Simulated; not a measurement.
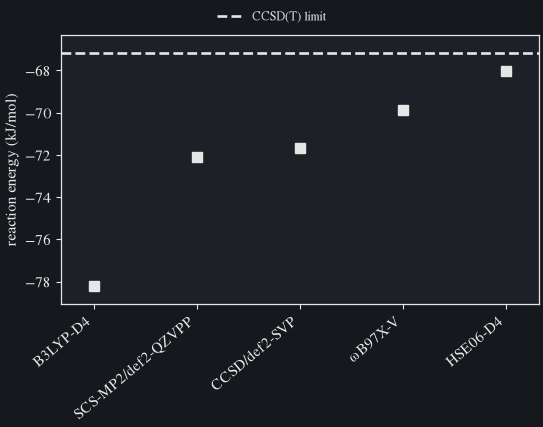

Electronic reaction energy of CH₆AlBFN (CB(F)[NH][AlH2]) + SiH₄O₂ (O[SiH2]O) → AlSiH₅O₂ (O[SiH2][O][AlH2]) + CH₅BFN (CB(N)F) (SMILES in brackets) at several levels (functionals in def2-TZVPP unless a basis is named), isolated molecules at PBE0-D4 triple-zeta geometries, minima by their frequencies, no zero-point or thermal terms. The line is frozen-core CCSD(T) at the basis limit (MP2 extrapolated from triple and quadruple zeta, plus CCSD(T) less MP2 in a smaller set). The distance of SCS-MP2/def2-QZVPP and CCSD/def2-SVP to the limit includes basis error.

### What range do the values span, the line included?

From −78.2 kJ/mol (B3LYP-D4) to −67.2 kJ/mol (CCSD(T) limit).

### What do zero-point energy and temperature add?

Zero-point change 1.3 kJ/mol; at 298.15 K and 1 bar the CCSD(T) limit plus thermal terms gives an enthalpy of reaction of −63.9 and a free energy of −76.9 kJ/mol (harmonic PBE0-D4 modes, ideal gas).

Note: one conformer of each flexible molecule.
